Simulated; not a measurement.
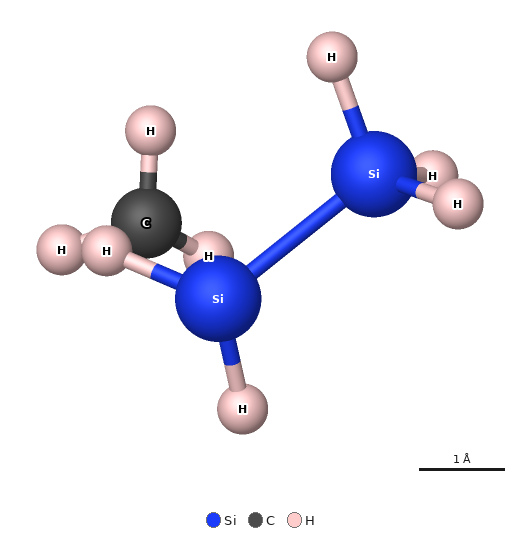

**Figure 1.** The starting structure (ball-and-stick view, seen at a tilt).

## Molecular dynamics of CH8Si2 (part 1 of 3)

CH8Si2, computed with RHF/def2-SVP.

It belongs to a series of runs on one base structure; here: dynamics from the highest image of the converged band.

## Input file
```yaml
crystal:
  periodic: [false, false, false]
  atoms:
    - { symbol: Si, position_ang: [0.025845, -0.414289, -0.412105] }
    - { symbol: C, position_ang: [1.081555, 0.222107, 1.479176] }
    - { symbol: H, position_ang: [0.214801, 0.263808, 2.131721] }
    - { symbol: H, position_ang: [1.817424, -0.458087, 1.903418] }
    - { symbol: H, position_ang: [1.517095, 1.208222, 1.33868] }
    - { symbol: H, position_ang: [1.426345, -0.424994, 0.153056] }
    - { symbol: Si, position_ang: [-0.976076, 1.702509, -0.609276] }
    - { symbol: H, position_ang: [-1.964422, 1.70491, -1.715491] }
    - { symbol: H, position_ang: [-1.671473, 2.128125, 0.63448] }
    - { symbol: H, position_ang: [0.084952, 2.695777, -0.912702] }
    - { symbol: H, position_ang: [-0.837349, -1.37949, 0.313042] }
basis:
  gaussian: { orbitals: def2-SVP }
hamiltonian:
  xc: hf
md:
  timestep: 0.5
  n_steps: 200
  ensemble: nve
  temperature: 100.0
  initial_velocities: maxwell_boltzmann
  seed: 7720
```

Machine: 1 thread of Arm Neoverse V1, 24 GiB of memory available, shared host.

Command:
```bash
dft run input.yaml --threads 1 --pin off --max-ram 2048MiB --backend cpu --events-out ev --progress --plain --runs-dir out
```

## What the program printed
```
Engine: dft, aarch64-unknown-linux-gnu
Functional definition: HF
  exchange = exact_x
  correlation = 0
957 factors; integrals over basis functions are off by at most 3.5e-4 eV
mean field evaluation 1: about -16870.2099 eV, gradient 2.2e1 eV
mean field evaluation 2: about -16870.2358 eV, gradient 2.2e1 eV
mean field evaluation 4: about -16872.1214 eV, gradient 3.1e0 eV
mean field evaluation 8: about -16872.1793 eV, gradient 2.3e-1 eV
mean field -16872.18000986 eV, -620.0411789879 hartree, gradient 1.3e-5 eV, S^2 0.000000; 0 other end points of the search recorded, 0 dependent functions left out
the calculation of the forces begins
reference -16872.18000986 eV, -620.0411789879 hartree; 21, 21 occupied and 69, 69 virtual orbitals, 957 factors
md step     0: t =     0.00 fs  T =   100.0 K  F+E_penalty+E_count = -16872.18000986 eV  E_kin = 0.116334 eV  conserved = -16872.06367586 eV  (34 SCF iters)
these checks for a lower state are left out or cut short: starts, cluster_reference, orbital_swaps, neighbouring_geometries, increment
957 factors; integrals over basis functions are off by at most 3.6e-4 eV
mean field evaluation 16: about -16872.1782 eV, gradient 9.5e-4 eV
mean field -16872.17820175 eV, -620.0411125413 hartree, gradient 2.5e-5 eV, S^2 0.000000; 0 other end points of the search recorded, 0 dependent functions left out
the calculation of the forces begins
reference -16872.17820175 eV, -620.0411125413 hartree; 21, 21 occupied and 69, 69 virtual orbitals, 957 factors
md step     1: t =     0.50 fs  T =    98.5 K  F+E_penalty+E_count = -16872.17820175 eV  E_kin = 0.114545 eV  conserved = -16872.06365707 eV  (26 SCF iters)
[... from here on the SCF iterations and repeated set-up lines of each step are left out, up to the last step ...]
md step     2: t =     1.00 fs  T =    94.1 K  F+E_penalty+E_count = -16872.17302663 eV  E_kin = 0.109426 eV  conserved = -16872.06360092 eV  (25 SCF iters)
md step     3: t =     1.50 fs  T =    87.6 K  F+E_penalty+E_count = -16872.16537649 eV  E_kin = 0.101860 eV  conserved = -16872.06351675 eV  (25 SCF iters)
md step     4: t =     2.00 fs  T =    80.1 K  F+E_penalty+E_count = -16872.15658313 eV  E_kin = 0.093164 eV  conserved = -16872.06341941 eV  (25 SCF iters)
md step     5: t =     2.50 fs  T =    72.9 K  F+E_penalty+E_count = -16872.14818564 eV  E_kin = 0.084859 eV  conserved = -16872.06332614 eV  (25 SCF iters)
md step     6: t =     3.00 fs  T =    67.4 K  F+E_penalty+E_count = -16872.14166328 eV  E_kin = 0.078412 eV  conserved = -16872.06325132 eV  (25 SCF iters)
md step     7: t =     3.50 fs  T =    64.5 K  F+E_penalty+E_count = -16872.13820053 eV  E_kin = 0.074996 eV  conserved = -16872.06320495 eV  (26 SCF iters)
md step     8: t =     4.00 fs  T =    64.8 K  F+E_penalty+E_count = -16872.13853532 eV  E_kin = 0.075347 eV  conserved = -16872.06318869 eV  (26 SCF iters)
md step     9: t =     4.50 fs  T =    68.5 K  F+E_penalty+E_count = -16872.14293429 eV  E_kin = 0.079738 eV  conserved = -16872.06319589 eV  (26 SCF iters)
md step    10: t =     5.00 fs  T =    75.7 K  F+E_penalty+E_count = -16872.15129728 eV  E_kin = 0.088084 eV  conserved = -16872.06321359 eV  (27 SCF iters)
md step    11: t =     5.50 fs  T =    86.1 K  F+E_penalty+E_count = -16872.16336090 eV  E_kin = 0.100135 eV  conserved = -16872.06322587 eV  (26 SCF iters)
md step    12: t =     6.00 fs  T =    99.5 K  F+E_penalty+E_count = -16872.17894743 eV  E_kin = 0.115728 eV  conserved = -16872.06321957 eV  (26 SCF iters)
md step    13: t =     6.50 fs  T =   116.0 K  F+E_penalty+E_count = -16872.19818848 eV  E_kin = 0.135002 eV  conserved = -16872.06318599 eV  (31 SCF iters)
md step    14: t =     7.00 fs  T =   136.3 K  F+E_penalty+E_count = -16872.22166922 eV  E_kin = 0.158543 eV  conserved = -16872.06312613 eV  (31 SCF iters)
md step    15: t =     7.50 fs  T =   161.1 K  F+E_penalty+E_count = -16872.25043315 eV  E_kin = 0.187379 eV  conserved = -16872.06305374 eV  (31 SCF iters)
md step    16: t =     8.00 fs  T =   191.5 K  F+E_penalty+E_count = -16872.28579708 eV  E_kin = 0.222797 eV  conserved = -16872.06300047 eV  (31 SCF iters)
md step    17: t =     8.50 fs  T =   228.6 K  F+E_penalty+E_count = -16872.32891029 eV  E_kin = 0.265890 eV  conserved = -16872.06302043 eV  (32 SCF iters)
md step    18: t =     9.00 fs  T =   272.3 K  F+E_penalty+E_count = -16872.37999319 eV  E_kin = 0.316802 eV  conserved = -16872.06319129 eV  (31 SCF iters)
md step    19: t =     9.50 fs  T =   321.2 K  F+E_penalty+E_count = -16872.43724423 eV  E_kin = 0.373638 eV  conserved = -16872.06360575 eV  (31 SCF iters)
md step    20: t =    10.00 fs  T =   370.7 K  F+E_penalty+E_count = -16872.49559209 eV  E_kin = 0.431260 eV  conserved = -16872.06433239 eV  (31 SCF iters)
md step    21: t =    10.50 fs  T =   413.1 K  F+E_penalty+E_count = -16872.54591522 eV  E_kin = 0.480589 eV  conserved = -16872.06532598 eV  (31 SCF iters)
md step    22: t =    11.00 fs  T =   438.2 K  F+E_penalty+E_count = -16872.57605069 eV  E_kin = 0.509753 eV  conserved = -16872.06629800 eV  (31 SCF iters)
md step    23: t =    11.50 fs  T =   437.3 K  F+E_penalty+E_count = -16872.57539013 eV  E_kin = 0.508745 eV  conserved = -16872.06664530 eV  (32 SCF iters)
md step    24: t =    12.00 fs  T =   410.9 K  F+E_penalty+E_count = -16872.54368750 eV  E_kin = 0.477991 eV  conserved = -16872.06569651 eV  (31 SCF iters)
md step    25: t =    12.50 fs  T =   375.1 K  F+E_penalty+E_count = -16872.49988279 eV  E_kin = 0.436417 eV  conserved = -16872.06346564 eV  (32 SCF iters)
md step    26: t =    13.00 fs  T =   360.0 K  F+E_penalty+E_count = -16872.48013926 eV  E_kin = 0.418826 eV  conserved = -16872.06131283 eV  (32 SCF iters)
md step    27: t =    13.50 fs  T =   392.0 K  F+E_penalty+E_count = -16872.51717261 eV  E_kin = 0.456057 eV  conserved = -16872.06111527 eV  (32 SCF iters)
md step    28: t =    14.00 fs  T =   473.3 K  F+E_penalty+E_count = -16872.61377701 eV  E_kin = 0.550577 eV  conserved = -16872.06320025 eV  (32 SCF iters)
md step    29: t =    14.50 fs  T =   578.1 K  F+E_penalty+E_count = -16872.73844749 eV  E_kin = 0.672541 eV  conserved = -16872.06590609 eV  (32 SCF iters)
md step    30: t =    15.00 fs  T =   671.6 K  F+E_penalty+E_count = -16872.84881305 eV  E_kin = 0.781329 eV  conserved = -16872.06748397 eV  (32 SCF iters)
md step    31: t =    15.50 fs  T =   730.7 K  F+E_penalty+E_count = -16872.91751628 eV  E_kin = 0.849996 eV  conserved = -16872.06752050 eV  (33 SCF iters)
md step    32: t =    16.00 fs  T =   750.8 K  F+E_penalty+E_count = -16872.93999918 eV  E_kin = 0.873407 eV  conserved = -16872.06659187 eV  (33 SCF iters)
md step    33: t =    16.50 fs  T =   740.9 K  F+E_penalty+E_count = -16872.92732744 eV  E_kin = 0.861927 eV  conserved = -16872.06540009 eV  (32 SCF iters)
md step    34: t =    17.00 fs  T =   714.9 K  F+E_penalty+E_count = -16872.89599595 eV  E_kin = 0.831637 eV  conserved = -16872.06435848 eV  (32 SCF iters)
md step    35: t =    17.50 fs  T =   685.7 K  F+E_penalty+E_count = -16872.86132299 eV  E_kin = 0.797723 eV  conserved = -16872.06360040 eV  (32 SCF iters)
md step    36: t =    18.00 fs  T =   663.4 K  F+E_penalty+E_count = -16872.83492318 eV  E_kin = 0.771814 eV  conserved = -16872.06310931 eV  (33 SCF iters)
md step    37: t =    18.50 fs  T =   654.8 K  F+E_penalty+E_count = -16872.82455246 eV  E_kin = 0.761726 eV  conserved = -16872.06282626 eV  (32 SCF iters)
md step    38: t =    19.00 fs  T =   663.7 K  F+E_penalty+E_count = -16872.83476083 eV  E_kin = 0.772057 eV  conserved = -16872.06270360 eV  (32 SCF iters)
md step    39: t =    19.50 fs  T =   691.8 K  F+E_penalty+E_count = -16872.86749619 eV  E_kin = 0.804771 eV  conserved = -16872.06272544 eV  (32 SCF iters)
md step    40: t =    20.00 fs  T =   738.7 K  F+E_penalty+E_count = -16872.92231976 eV  E_kin = 0.859411 eV  conserved = -16872.06290897 eV  (32 SCF iters)
md step    41: t =    20.50 fs  T =   801.9 K  F+E_penalty+E_count = -16872.99617218 eV  E_kin = 0.932873 eV  conserved = -16872.06329962 eV  (31 SCF iters)
md step    42: t =    21.00 fs  T =   875.8 K  F+E_penalty+E_count = -16873.08276316 eV  E_kin = 1.018803 eV  conserved = -16872.06395997 eV  (32 SCF iters)
md step    43: t =    21.50 fs  T =   951.5 K  F+E_penalty+E_count = -16873.17180214 eV  E_kin = 1.106869 eV  conserved = -16872.06493343 eV  (34 SCF iters)
md step    44: t =    22.00 fs  T =  1016.4 K  F+E_penalty+E_count = -16873.24863033 eV  E_kin = 1.182459 eV  conserved = -16872.06617129 eV  (32 SCF iters)
md step    45: t =    22.50 fs  T =  1055.6 K  F+E_penalty+E_count = -16873.29540760 eV  E_kin = 1.228004 eV  conserved = -16872.06740396 eV  (30 SCF iters)
md step    46: t =    23.00 fs  T =  1055.3 K  F+E_penalty+E_count = -16873.29568457 eV  E_kin = 1.227662 eV  conserved = -16872.06802249 eV  (30 SCF iters)
md step    47: t =    23.50 fs  T =  1011.3 K  F+E_penalty+E_count = -16873.24369145 eV  E_kin = 1.176471 eV  conserved = -16872.06722036 eV  (30 SCF iters)
md step    48: t =    24.00 fs  T =   937.7 K  F+E_penalty+E_count = -16873.15553773 eV  E_kin = 1.090828 eV  conserved = -16872.06470986 eV  (30 SCF iters)
md step    49: t =    24.50 fs  T =   868.1 K  F+E_penalty+E_count = -16873.07160741 eV  E_kin = 1.009933 eV  conserved = -16872.06167439 eV  (30 SCF iters)
md step    50: t =    25.00 fs  T =   840.2 K  F+E_penalty+E_count = -16873.03787628 eV  E_kin = 0.977489 eV  conserved = -16872.06038758 eV  (32 SCF iters)
md step    51: t =    25.50 fs  T =   869.5 K  F+E_penalty+E_count = -16873.07342407 eV  E_kin = 1.011514 eV  conserved = -16872.06190976 eV  (33 SCF iters)
md step    52: t =    26.00 fs  T =   937.7 K  F+E_penalty+E_count = -16873.15569200 eV  E_kin = 1.090881 eV  conserved = -16872.06481136 eV  (33 SCF iters)
md step    53: t =    26.50 fs  T =  1008.6 K  F+E_penalty+E_count = -16873.24030008 eV  E_kin = 1.173362 eV  conserved = -16872.06693821 eV  (33 SCF iters)
md step    54: t =    27.00 fs  T =  1052.9 K  F+E_penalty+E_count = -16873.29226784 eV  E_kin = 1.224836 eV  conserved = -16872.06743230 eV  (33 SCF iters)
md step    55: t =    27.50 fs  T =  1060.4 K  F+E_penalty+E_count = -16873.30030723 eV  E_kin = 1.233589 eV  conserved = -16872.06671858 eV  (33 SCF iters)
md step    56: t =    28.00 fs  T =  1037.3 K  F+E_penalty+E_count = -16873.27225525 eV  E_kin = 1.206715 eV  conserved = -16872.06554030 eV  (33 SCF iters)
md step    57: t =    28.50 fs  T =   997.2 K  F+E_penalty+E_count = -16873.22448127 eV  E_kin = 1.160084 eV  conserved = -16872.06439776 eV  (33 SCF iters)
md step    58: t =    29.00 fs  T =   954.6 K  F+E_penalty+E_count = -16873.17401390 eV  E_kin = 1.110519 eV  conserved = -16872.06349450 eV  (33 SCF iters)
md step    59: t =    29.50 fs  T =   921.5 K  F+E_penalty+E_count = -16873.13488264 eV  E_kin = 1.072014 eV  conserved = -16872.06286891 eV  (33 SCF iters)
md step    60: t =    30.00 fs  T =   906.5 K  F+E_penalty+E_count = -16873.11706942 eV  E_kin = 1.054560 eV  conserved = -16872.06250939 eV  (33 SCF iters)
md step    61: t =    30.50 fs  T =   914.6 K  F+E_penalty+E_count = -16873.12639471 eV  E_kin = 1.063978 eV  conserved = -16872.06241658 eV  (33 SCF iters)
md step    62: t =    31.00 fs  T =   947.1 K  F+E_penalty+E_count = -16873.16437404 eV  E_kin = 1.101751 eV  conserved = -16872.06262307 eV  (32 SCF iters)
md step    63: t =    31.50 fs  T =  1001.0 K  F+E_penalty+E_count = -16873.22769993 eV  E_kin = 1.164509 eV  conserved = -16872.06319075 eV  (32 SCF iters)
md step    64: t =    32.00 fs  T =  1068.7 K  F+E_penalty+E_count = -16873.30742943 eV  E_kin = 1.243253 eV  conserved = -16872.06417602 eV  (33 SCF iters)
md step    65: t =    32.50 fs  T =  1137.1 K  F+E_penalty+E_count = -16873.38843874 eV  E_kin = 1.322888 eV  conserved = -16872.06555081 eV  (35 SCF iters)
md step    66: t =    33.00 fs  T =  1189.1 K  F+E_penalty+E_count = -16873.45039362 eV  E_kin = 1.383333 eV  conserved = -16872.06706107 eV  (32 SCF iters)
md step    67: t =    33.50 fs  T =  1207.1 K  F+E_penalty+E_count = -16873.47229496 eV  E_kin = 1.404221 eV  conserved = -16872.06807415 eV  (32 SCF iters)
md step    68: t =    34.00 fs  T =  1181.8 K  F+E_penalty+E_count = -16873.44244916 eV  E_kin = 1.374789 eV  conserved = -16872.06765988 eV  (32 SCF iters)
md step    69: t =    34.50 fs  T =  1123.0 K  F+E_penalty+E_count = -16873.37175902 eV  E_kin = 1.306454 eV  conserved = -16872.06530518 eV  (33 SCF iters)
md step    70: t =    35.00 fs  T =  1063.5 K  F+E_penalty+E_count = -16873.29926403 eV  E_kin = 1.237194 eV  conserved = -16872.06207014 eV  (33 SCF iters)
md step    71: t =    35.50 fs  T =  1043.7 K  F+E_penalty+E_count = -16873.27459911 eV  E_kin = 1.214125 eV  conserved = -16872.06047370 eV  (33 SCF iters)
md step    72: t =    36.00 fs  T =  1082.7 K  F+E_penalty+E_count = -16873.32151107 eV  E_kin = 1.259533 eV  conserved = -16872.06197768 eV  (33 SCF iters)
md step    73: t =    36.50 fs  T =  1162.5 K  F+E_penalty+E_count = -16873.41752112 eV  E_kin = 1.352367 eV  conserved = -16872.06515454 eV  (33 SCF iters)
md step    74: t =    37.00 fs  T =  1243.2 K  F+E_penalty+E_count = -16873.51381318 eV  E_kin = 1.446307 eV  conserved = -16872.06750588 eV  (32 SCF iters)
md step    75: t =    37.50 fs  T =  1292.4 K  F+E_penalty+E_count = -16873.57142319 eV  E_kin = 1.503449 eV  conserved = -16872.06797424 eV  (32 SCF iters)
md step    76: t =    38.00 fs  T =  1299.4 K  F+E_penalty+E_count = -16873.57872435 eV  E_kin = 1.511669 eV  conserved = -16872.06705583 eV  (32 SCF iters)
md step    77: t =    38.50 fs  T =  1272.6 K  F+E_penalty+E_count = -16873.54609512 eV  E_kin = 1.480442 eV  conserved = -16872.06565316 eV  (32 SCF iters)
md step    78: t =    39.00 fs  T =  1228.1 K  F+E_penalty+E_count = -16873.49302738 eV  E_kin = 1.428661 eV  conserved = -16872.06436603 eV  (33 SCF iters)
md step    79: t =    39.50 fs  T =  1182.1 K  F+E_penalty+E_count = -16873.43863151 eV  E_kin = 1.375208 eV  conserved = -16872.06342311 eV  (33 SCF iters)
md step    80: t =    40.00 fs  T =  1147.3 K  F+E_penalty+E_count = -16873.39748361 eV  E_kin = 1.334643 eV  conserved = -16872.06284056 eV  (33 SCF iters)
md step    81: t =    40.50 fs  T =  1131.5 K  F+E_penalty+E_count = -16873.37884021 eV  E_kin = 1.316270 eV  conserved = -16872.06256988 eV  (34 SCF iters)
md step    82: t =    41.00 fs  T =  1138.5 K  F+E_penalty+E_count = -16873.38706512 eV  E_kin = 1.324488 eV  conserved = -16872.06257744 eV  (33 SCF iters)
md step    83: t =    41.50 fs  T =  1168.3 K  F+E_penalty+E_count = -16873.42200945 eV  E_kin = 1.359137 eV  conserved = -16872.06287213 eV  (34 SCF iters)
md step    84: t =    42.00 fs  T =  1216.7 K  F+E_penalty+E_count = -16873.47888480 eV  E_kin = 1.415388 eV  conserved = -16872.06349634 eV  (34 SCF iters)
md step    85: t =    42.50 fs  T =  1275.0 K  F+E_penalty+E_count = -16873.54774961 eV  E_kin = 1.483259 eV  conserved = -16872.06449040 eV  (33 SCF iters)
md step    86: t =    43.00 fs  T =  1330.1 K  F+E_penalty+E_count = -16873.61321850 eV  E_kin = 1.547411 eV  conserved = -16872.06580756 eV  (33 SCF iters)
md step    87: t =    43.50 fs  T =  1365.4 K  F+E_penalty+E_count = -16873.65566073 eV  E_kin = 1.588474 eV  conserved = -16872.06718656 eV  (36 SCF iters)
md step    88: t =    44.00 fs  T =  1364.8 K  F+E_penalty+E_count = -16873.65575772 eV  E_kin = 1.587730 eV  conserved = -16872.06802761 eV  (33 SCF iters)
md step    89: t =    44.50 fs  T =  1320.6 K  F+E_penalty+E_count = -16873.60386487 eV  E_kin = 1.536363 eV  conserved = -16872.06750205 eV  (33 SCF iters)
md step    90: t =    45.00 fs  T =  1243.5 K  F+E_penalty+E_count = -16873.51178146 eV  E_kin = 1.446561 eV  conserved = -16872.06522060 eV  (33 SCF iters)
```

Timing: the run behind this (11 atoms in its input) took 4.7 min of wall time on one thread of Arm Neoverse V1. The machine was shared with other jobs. The program was a development build.
